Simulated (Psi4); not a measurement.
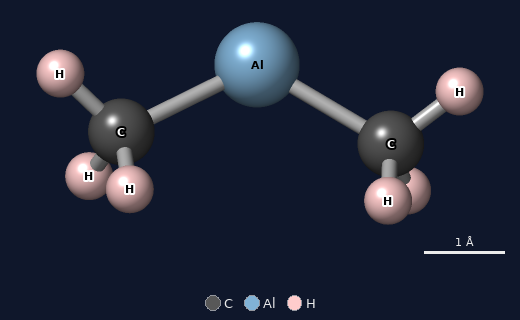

Fig. 1: The structure as given in the input (ball-and-stick view, seen at a tilt). Sticks mark near contacts.

Single-point calculation of C₂H₆Al

- system: C₂H₆Al, multiplicity 2
- method: PBE0/def2-TZVP, UKS, dispersion D4 (Psi4 1.11)

**Input file (job.dat)**
```
memory 1600 mb

molecule system {
  0 2
  C     -0.494100     1.704120    -0.827550
  Al     0.040170    -0.003580    -0.030910
  C     -0.686290    -1.680610    -0.735260
  H      0.263360     2.483150    -0.703080
  H     -1.405360     2.074820    -0.341540
  H     -0.723910     1.618210    -1.893400
  H     -0.909840    -1.626780    -1.804530
  H     -1.631190    -1.919800    -0.231290
  H     -0.020650    -2.532080    -0.567790
  units angstrom
  symmetry c1
}

set basis def2-TZVP
set reference uks

energy_value, wavefunction = energy("pbe0-d4", return_wfn=True)
print_variables()
```

Hardware: 1 thread of AMD EPYC (Zen 3), 192 GiB of memory available, shared host.

Launched with:
```bash
psi4 -i job.dat -o job.out -n 1
```

**What the program printed**
```
Psi4 1.11 release

   => Loading Basis Set <=

    Name: DEF2-TZVP
    Role: ORBITAL
    Keyword: BASIS

   => PBE0-D4(BJ,EEQ)ATM: Empirical Dispersion <=

        a1 =       0.400856
        a2 =       5.029288
       alp =      16.000000
        s6 =       1.000000
        s8 =       1.200655
        s9 =       1.000000
        ga =       3.000000
        gc =       2.000000
        wf =       6.000000

         ---------------------------------------------------------
                                   SCF
                              UKS Reference
                        1 Threads,   1525 MiB Core
         ---------------------------------------------------------

  ==> Geometry <==

    Molecular point group: c1
    Full point group: C1

    Geometry (in Angstrom), charge = 0, multiplicity = 2:

       Center              X                  Y                   Z               Mass
    ------------   -----------------  -----------------  -----------------  -----------------
         C           -0.186480632480     1.699143378744    -0.386144075473    12.000000000000
         AL           0.347789367520    -0.008556621256     0.410495924527    26.981538530000
         C           -0.378670632480    -1.685586621256    -0.293854075473    12.000000000000
         H            0.570979367520     2.478173378744    -0.261674075473     1.007825032230
         H           -1.097740632480     2.069843378744     0.099865924527     1.007825032230
         H           -0.416290632480     1.613233378744    -1.451994075473     1.007825032230
         H           -0.602220632480    -1.631756621256    -1.363124075473     1.007825032230
         H           -1.323570632480    -1.924776621256     0.210115924527     1.007825032230
         H            0.286969367520    -2.537056621256    -0.126384075473     1.007825032230

  Running in c1 symmetry.

  Rotational constants: A =      0.82303  B =      0.17163  C =      0.14980 [cm^-1]
  Rotational constants: A =  24673.95355  B =   5145.28968  C =   4490.95781 [MHz]
  Nuclear repulsion =   89.083240029859070

  Charge       = 0
  Multiplicity = 2
  Electrons    = 31
  Nalpha       = 16
  Nbeta        = 15

  ==> Algorithm <==

  SCF Algorithm Type is DF.
  DIIS enabled.
  MOM disabled.
  Fractional occupation disabled.
  Guess Type is SAD.
  Energy threshold   = 1.00e-06
  Density threshold  = 1.00e-06
  Integral threshold = 1.00e-12

  ==> Primary Basis <==

  Basis Set: DEF2-TZVP
    Blend: DEF2-TZVP
    Number of shells: 59
    Number of basis functions: 135
    Number of Cartesian functions: 150
    Spherical Harmonics?: true
    Max angular momentum: 3

  ==> DFT Potential <==

   => LibXC <=

    Version 7.1.2

   => Composite Functional: PBE0-D4BJEEQATM <=

    PBE0-d4bjeeqatm Hyb-GGA Exchange-Correlation Functional

    Deriv               =              1
    GGA                 =           TRUE
    Meta                =          FALSE

    Exchange Hybrid     =           TRUE
    MP2 Hybrid          =          FALSE

   => Exchange Functionals <=

    0.7500   Perdew, Burke & Ernzerhof

   => Exact (HF) Exchange <=

    0.2500               HF

   => Correlation Functionals <=

    1.0000   Perdew, Burke & Ernzerhof

   => LibXC Density Thresholds  <==

    XC_HYB_GGA_XC_PBEH:  1.00E-15

   => Molecular Quadrature <=

    Radial Scheme          =       TREUTLER
    Pruning Scheme         =           NONE
    Nuclear Scheme         =       TREUTLER

    Blocking Scheme        =         OCTREE
    BS radius alpha        =              1
    Pruning alpha          =              1
    Radial Points          =             75
    Spherical Points       =            302
    Total Points           =         195518
    Total Blocks           =           1498
    Max Points             =            256
    Max Functions          =            134
    Weights Tolerance      =       1.00E-15

   => Loading Basis Set <=

    Name: (DEF2-TZVP AUX)
    Role: JKFIT
    Keyword: DF_BASIS_SCF

  ==> Integral Setup <==

  DFHelper Memory: AOs need 0.056 GiB; user supplied 0.533 GiB.
  SCF_SUBTYPE=INCORE selected. In-core MEM_DF algorithm will be used.
  Using in-core AOs.

  ==> MemDFJK: Density-Fitted J/K Matrices <==

    J tasked:                   Yes
    K tasked:                   Yes
    wK tasked:                   No
    Memory [MiB]:               545
    Algorithm:                 Core
    Schwarz Cutoff:           1E-12
    Mask sparsity (%):       1.9314
    Fitting Condition:        1E-10

   => Auxiliary Basis Set <=

  Basis Set: (DEF2-TZVP AUX)
    Blend: DEF2-UNIVERSAL-JKFIT
    Number of shells: 124
    Number of basis functions: 386
    Number of Cartesian functions: 453
    Spherical Harmonics?: true
    Max angular momentum: 4

  Cached 100.0% of DFT collocation blocks in 0.585 [GiB].

  Minimum eigenvalue in the overlap matrix is 1.5571086624E-03.
  Reciprocal condition number of the overlap matrix is 2.1876691574E-04.
    Using symmetric orthogonalization.

  ==> Pre-Iterations <==

  SCF Guess: Superposition of Atomic Densities via on-the-fly atomic UHF (no occupation information).

   -------------------------
    Irrep   Nso     Nmo
   -------------------------
     A        135     135
   -------------------------
    Total     135     135
   -------------------------

  ==> Iterations <==

                           Total Energy        Delta E     RMS |[F,P]|

   @DF-UKS iter SAD:  -321.23992483213362   -3.21240e+02   0.00000e+00
   @DF-UKS iter   1:  -321.47244925453901   -2.32524e-01   7.94622e-03 DIIS/ADIIS
   @DF-UKS iter   2:  -321.16937389908873    3.03075e-01   8.66754e-03 DIIS/ADIIS
   @DF-UKS iter   3:  -322.03475636884099   -8.65382e-01   6.56226e-04 DIIS/ADIIS
   @DF-UKS iter   4:  -322.03923111824332   -4.47475e-03   1.89340e-04 DIIS/ADIIS
   @DF-UKS iter   5:  -322.03954195035072   -3.10832e-04   2.61526e-05 DIIS
   @DF-UKS iter   6:  -322.03955367559558   -1.17252e-05   6.47490e-06 DIIS
   @DF-UKS iter   7:  -322.03955451671760   -8.41122e-07   1.97621e-06 DIIS
   @DF-UKS iter   8:  -322.03955459165684   -7.49392e-08   4.74049e-07 DIIS
  Energy and wave function converged.

  ==> Post-Iterations <==

   Electrons on quadrature grid:
      Nalpha   =   16.0000064067 ; deviation = 6.407e-06
      Nbeta    =   15.0000059818 ; deviation = 5.982e-06
      Ntotal   =   31.0000123885 ; deviation = 1.239e-05

   @Spin Contamination Metric:   1.460329723E-03
   @S^2 Expected:                7.500000000E-01
   @S^2 Observed:                7.514603297E-01
   @S   Expected:                5.000000000E-01
   @S   Observed:                5.000000000E-01

    Orbital Energies [Eh]
    ---------------------

    Alpha Occupied:

       1A    -56.133653     2A    -10.191713     3A    -10.191707
       4A     -4.165043     5A     -2.698442     6A     -2.695123
       7A     -2.689517     8A     -0.701586     9A     -0.691668
      10A     -0.409432    11A     -0.404857    12A     -0.398432
      13A     -0.397848    14A     -0.382831    15A     -0.291071
      16A     -0.182085

    Alpha Virtual:

      17A     -0.045173    18A      0.030927    19A      0.038974
      20A      0.092766    21A      0.100794    22A      0.118727
      23A      0.123133    24A      0.134765    25A      0.149697
      26A      0.170448    27A      0.176527    28A      0.198163
      29A      0.205337    30A      0.230757    31A      0.232564
      32A      0.249815    33A      0.265169    34A      0.270499
      35A      0.277498    36A      0.290760    37A      0.318144
      38A      0.320329    39A      0.396165    40A      0.435079
      41A      0.444300    42A      0.472996    43A      0.480569
      44A      0.489440    45A      0.489938    46A      0.524371
      47A      0.628377    48A      0.644788    49A      0.681646
      50A      0.697332    51A      0.714892    52A      0.731878
      53A      0.737569    54A      0.772057    55A      0.792721
      56A      0.795635    57A      0.814527    58A      0.823965
      59A      0.894321    60A      0.955176    61A      0.964497
      62A      0.991771    63A      1.024437    64A      1.025520
      65A      1.094114    66A      1.130296    67A      1.148000
      68A      1.185377    69A      1.206925    70A      1.242913
      71A      1.508981    72A      1.522542    73A      1.555672
      74A      1.557067    75A      1.584074    76A      1.587061
      77A      1.604386    78A      1.625916    79A      1.833487
      80A      1.841623    81A      1.907948    82A      1.918521
      83A      1.929897    84A      1.972919    85A      2.050399
      86A      2.077474    87A      2.091069    88A      2.100420
      89A      2.163222    90A      2.224592    91A      2.271935
      92A      2.288096    93A      2.333131    94A      2.341242
      95A      2.396646    96A      2.400689    97A      2.413929
      98A      2.428405    99A      2.594123   100A      2.603665
     101A      2.616818   102A      2.634070   103A      2.665027
     104A      2.893104   105A      2.900540   106A      3.115849
     107A      3.143765   108A      3.145041   109A      3.153031
     110A      3.193550   111A      3.205703   112A      3.269621
     113A      3.282501   114A      3.307623   115A      3.321028
     116A      3.332427   117A      3.354267   118A      3.530766
     119A      3.555253   120A      3.575240   121A      3.584211
     122A      3.595986   123A      3.599557   124A      4.258976
     125A      4.261063   126A      4.265816   127A      4.295650
     128A      4.358571   129A      4.370349   130A      7.739488
     131A      9.265502   132A      9.399859   133A      9.649630
     134A     22.241730   135A     22.266466

    Beta Occupied:

       1A    -56.131205     2A    -10.189730     3A    -10.189723
       4A     -4.161236     5A     -2.696107     6A     -2.687533
       7A     -2.687282     8A     -0.697098     9A     -0.687832
      10A     -0.406749    11A     -0.403411    12A     -0.396844
      13A     -0.395530    14A     -0.365106    15A     -0.279897

    Beta Virtual:

      16A     -0.060735    17A     -0.020753    18A      0.038123
      19A      0.053849    20A      0.100383    21A      0.105018
      22A      0.127703    23A      0.136573    24A      0.137714
      25A      0.158775    26A      0.185759    27A      0.192389
      28A      0.214073    29A      0.216012    30A      0.239061
      31A      0.252453    32A      0.266678    33A      0.268726
      34A      0.283912    35A      0.289914    36A      0.304210
      37A      0.326048    38A      0.333158    39A      0.404378
      40A      0.446331    41A      0.447384    42A      0.476145
      43A      0.483476    44A      0.492383    45A      0.496087
      46A      0.535904    47A      0.632069    48A      0.648262
      49A      0.688762    50A      0.715256    51A      0.723276
      52A      0.741415    53A      0.756747    54A      0.794731
      55A      0.806812    56A      0.814704    57A      0.835283
      58A      0.856707    59A      0.901473    60A      0.958914
      61A      0.978957    62A      0.997518    63A      1.036684
      64A      1.039051    65A      1.099962    66A      1.140688
      67A      1.157871    68A      1.195247    69A      1.215533
      70A      1.261702    71A      1.510732    72A      1.524202
      73A      1.556187    74A      1.557600    75A      1.586877
      76A      1.589570    77A      1.606376    78A      1.627934
      79A      1.838402    80A      1.849177    81A      1.910589
      82A      1.922976    83A      1.933106    84A      1.977006
      85A      2.057326    86A      2.079280    87A      2.095271
      88A      2.113783    89A      2.166885    90A      2.230212
      91A      2.275372    92A      2.293676    93A      2.337067
      94A      2.345456    95A      2.397728    96A      2.402567
      97A      2.415999    98A      2.430894    99A      2.596174
     100A      2.605564   101A      2.619468   102A      2.636482
     103A      2.671845   104A      2.896966   105A      2.904373
     106A      3.120725   107A      3.148372   108A      3.150204
     109A      3.158772   110A      3.199180   111A      3.210122
     112A      3.273749   113A      3.286118   114A      3.311667
     115A      3.323822   116A      3.334291   117A      3.358895
     118A      3.535219   119A      3.559256   120A      3.579261
     121A      3.588806   122A      3.600647   123A      3.603621
     124A      4.261423   125A      4.263577   126A      4.267553
     127A      4.297255   128A      4.360979   129A      4.372776
     130A      7.745051   131A      9.267953   132A      9.409189
     133A      9.651208   134A     22.243766   135A     22.268529

    Final Occupation by Irrep:
              A
    DOCC [    15 ]
    SOCC [     1 ]
    NA   [    16 ]
    NB   [    15 ]

  @DF-UKS Final Energy:  -322.03955459165684

   => Energetics <=

    Nuclear Repulsion Energy =             89.0832400298590699
    One-Electron Energy =                -620.2591634290153024
    Two-Electron Energy =                 233.0144725420412044
    DFT Exchange-Correlation Energy =     -23.8739384675138915
    Empirical Dispersion Energy =          -0.0041652670279116
    VV10 Nonlocal Energy =                  0.0000000000000000
    Total Energy =                       -322.0395545916568381

  UHF NO Occupations:
  HONO-2 :   14  A 1.9998883
  HONO-1 :   15  A 1.9994496
  HONO-0 :   16  A 1.0000000
  LUNO+0 :   17  A 0.0005504
  LUNO+1 :   18  A 0.0001117
  LUNO+2 :   19  A 0.0000310
  LUNO+3 :   20  A 0.0000107

Computation Completed

Properties will be evaluated at   0.000000,   0.000000,   0.000000 [a0]

Properties computed using the SCF density matrix

 Multipole Moments:

 ------------------------------------------------------------------------------------
     Multipole            Electronic (a.u.)      Nuclear  (a.u.)        Total (a.u.)
 ------------------------------------------------------------------------------------

 L = 1.  Multiply by 2.5417464519 to convert [e a0] to [Debye]
 Dipole X            :          2.6259422           -2.7429745           -0.1170323
 Dipole Y            :         -0.0685429            0.0713650            0.0028221
 Dipole Z            :          2.9532167           -3.0929834           -0.1397667
 Magnitude           :                                                    0.1823164

 ------------------------------------------------------------------------------------

	total time  =         20 seconds =       0.33 minutes

  Variable Map:
  ----------------------------------------------------------------------------
  "CURRENT ENERGY"                                  =>    -322.039554591657
  "CURRENT REFERENCE ENERGY"                        =>    -322.039554591657
  "DD SOLVATION ENERGY"                             =>       0.000000000000
  "DFT FUNCTIONAL TOTAL ENERGY"                     =>    -322.035389324629
  "DFT TOTAL ENERGY"                                =>    -322.039554591657
  "DFT VV10 ENERGY"                                 =>       0.000000000000
  "DFT XC ENERGY"                                   =>     -23.873938467514
  "DISPERSION CORRECTION ENERGY"                    =>      -0.004165267028
  "GRID ELECTRONS ALPHA"                            =>      16.000006406745
  "GRID ELECTRONS BETA"                             =>      15.000005981777
  "GRID ELECTRONS TOTAL"                            =>      31.000012388523
  "NUCLEAR REPULSION ENERGY"                        =>      89.083240029859
  "ONE-ELECTRON ENERGY"                             =>    -620.259163429015
  "PBE0-D4(BJ,EEQ)ATM DISPERSION CORRECTION ENERGY" =>      -0.004165267028
  "PCM POLARIZATION ENERGY"                         =>       0.000000000000
  "PE ENERGY"                                       =>       0.000000000000
  "SCF ITERATION ENERGY"                            =>    -322.039554591657
  "SCF ITERATIONS"                                  =>       8.000000000000
  "SCF TOTAL ENERGY"                                =>    -322.039554591657
  "TWO-ELECTRON ENERGY"                             =>     233.014472542041
  "XC GRID RADIAL POINTS"                           =>      75.000000000000
  "XC GRID SPHERICAL POINTS"                        =>     302.000000000000
  "XC GRID TOTAL POINTS"                            =>  195518.000000000000

  Array Variable Map:
  ----------------------------------------------------------------------------
  "CURRENT DIPOLE"                                  =>      -0.117032336008 ... -0.139766675806 1 by 3
  "SCF DIPOLE"                                      =>      -0.117032336008 ... -0.139766675806 1 by 3
  "SCF TOTAL ENERGIES"                              =>    -321.239924832134 ... -322.039554591657 1 by 9

    Psi4 run time: 0:00:19.83
```

**Summary**

- outcome: converged
- total energy: −322.039555 hartree
- dispersion energy: −0.004165 hartree
- basis functions: 135
- ⟨S²⟩: 0.751
- dipole moment: 0.46 D
- wall time: 22 s
- peak memory: 0.87 GiB
